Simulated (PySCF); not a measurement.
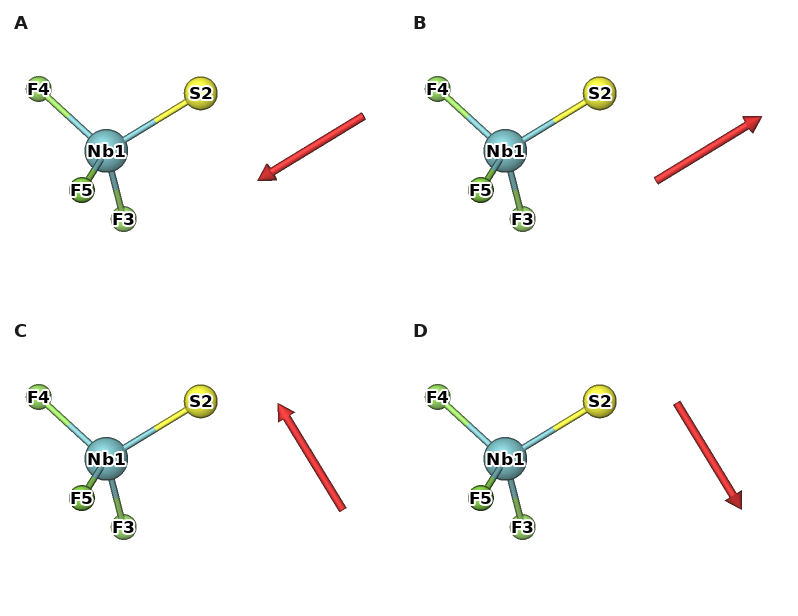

The same molecule four times, each with an arrow. Charge 0, singlet. The computed structure is the end point of a PBE/def2-SVP with core potentials optimisation. Properties computed with RKS-based PBE, Nb def2-SVP with ECP28, S def2-SVP, F def2-SVP; scalar-relativistic core potentials; density fitting (PySCF 2.14.0).

> Which arrow points along the dipole moment, from the negative to the positive end?

A. The dipole moment is 1.17 D; it points from the side of S2 to the side of F3, F4, F5 (the outermost atoms at the two ends).

The search tried a few shapes and spins; others may lie lower.

Cost: the PySCF run behind this (5 atoms in its input) took 38 s of wall time on 4 threads (processor not recorded).
